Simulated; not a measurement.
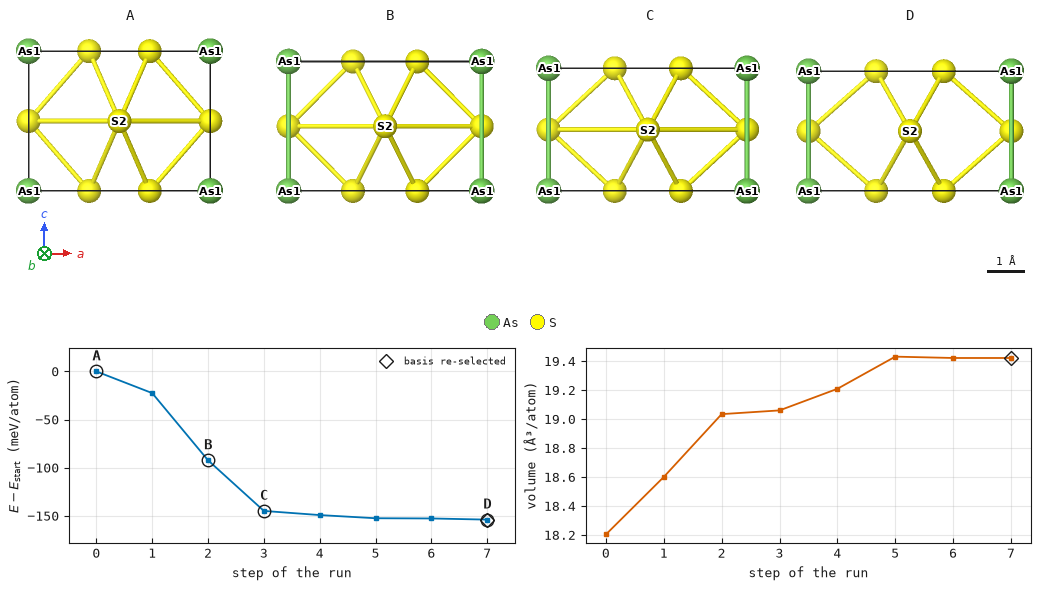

Frames of a relaxation of crystalline AsS5 (a generated structure, set up in P6/mmm) (coarse preliminary run), marked on the history of the run. A ball-and-stick model of the cell of the calculation, seen along the b axis.

Computed with DFT PBE, scalar-relativistic, plane waves, PAW. Settings: plane-wave cutoff 420 eV; k-point mesh 6 × 6 × 4; occupations gaussian; smearing width 0.1 eV; no spin polarisation; cell and atoms relaxed; force threshold 0.04 eV/Å; at most 70 steps.

> What happens along the run?

The atoms keep their places relative to the cell (all moves are under 0.005 Å). The drawn cell changes as follows: a = b 5.743 → 6.409 Å (+11.6 %), c 3.825 → 3.276 Å (−14.3 %); the volume changes by +6.7 %. Some distances before and after: As–As 3.825 → 3.276 Å, S–S 2.871 → 3.204 Å, S–S 2.531 → 2.471 Å. Among the angles between lasting bonds that change: S–S–S 81.8° → 97.0°, S–S–S 98.2° → 83.0°, S–S–S 69.1° → 80.8°. The space group stays P6/mmm (No. 191). The energy falls by 154 meV per atom in 6 accepted moves (7 points after the start). All forces vanish by symmetry, so only the cell relaxes. Pressure: 0.49 GPa at the start and −0.01 GPa at the end. At 1 point the geometry stayed and the basis and grid were re-selected for the new cell (energy shift of 1.2 meV per atom at most each time). Energy changes below include the shifts from bases selected anew. From step 0 to 2: volume +4.6 %, energy −92.3 meV per atom. From step 2 to 3: volume +0.1 %, energy −52.5 meV per atom. From step 3 to 7: volume +1.9 %, energy −9.0 meV per atom.

Limits of the set-up: the k-point mesh may be coarse for a cell with partly filled bands.

The PBE cell relaxation behind this (6 atoms in its input) took 35 s of wall time on one thread of Intel Xeon at 2.7 GHz, with a peak memory of 0.41 GiB. The command was `dft run input.yaml --threads 1 --pin off --max-ram 2560MiB --backend cpu --events-out ev --progress --plain --runs-dir out`. The host was shared, so the time is rough. The program was a development build.
